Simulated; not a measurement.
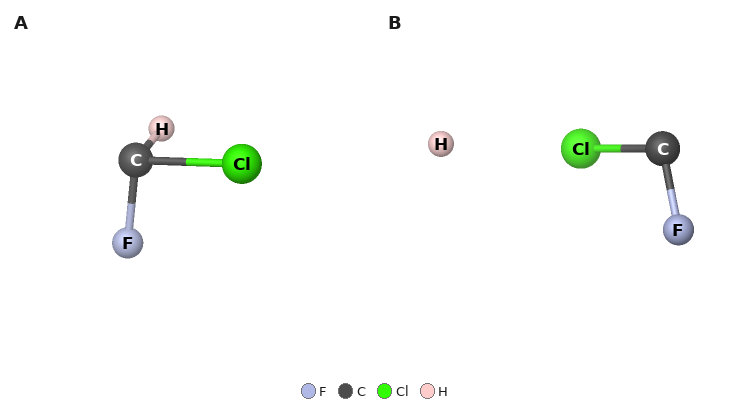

2 stationary structures of one formula. The species has charge −1 and is a spin singlet. Geometries: PBE0-D4/def2-TZVPD. Electronic energies: RHF-CCSD(T) (frozen core)/def2-TZVPPD, without zero-point energy. No frequency run is at hand to confirm each as a minimum.

**Rank them by energy, lowest first.**

A is lowest (C1); B lies 3.414 eV above it (C1).

Give E(B) − E(A) in eV at these levels too: B3LYP-D4/def2-TZVPPD; PBE0-D4/def2-TZVPPD; ωB97M-V/def2-TZVPPD; PBE0-D4/def2-TZVPD; RHF-CCSD(T) (frozen core)/def2-TZVPPD; PBE-D4/def2-TZVPPD; r2SCAN-D4/def2-TZVPPD.

```csv
level,E(B) − E(A) (eV)
B3LYP-D4/def2-TZVPPD,+3.297
PBE0-D4/def2-TZVPPD,+3.385
ωB97M-V/def2-TZVPPD,+3.591
PBE0-D4/def2-TZVPD,+3.380
RHF-CCSD(T) (frozen core)/def2-TZVPPD,+3.414
PBE-D4/def2-TZVPPD,+2.964
r2SCAN-D4/def2-TZVPPD,+3.183
```

Time and hardware: 14 timed runs behind this (inputs of 4 atoms) took 1.4 to 22 s of wall time each (median 2.3 s), on 2 threads of Intel Xeon Platinum 8488C. The hosts were shared, so the times are rough. The program was a development build.
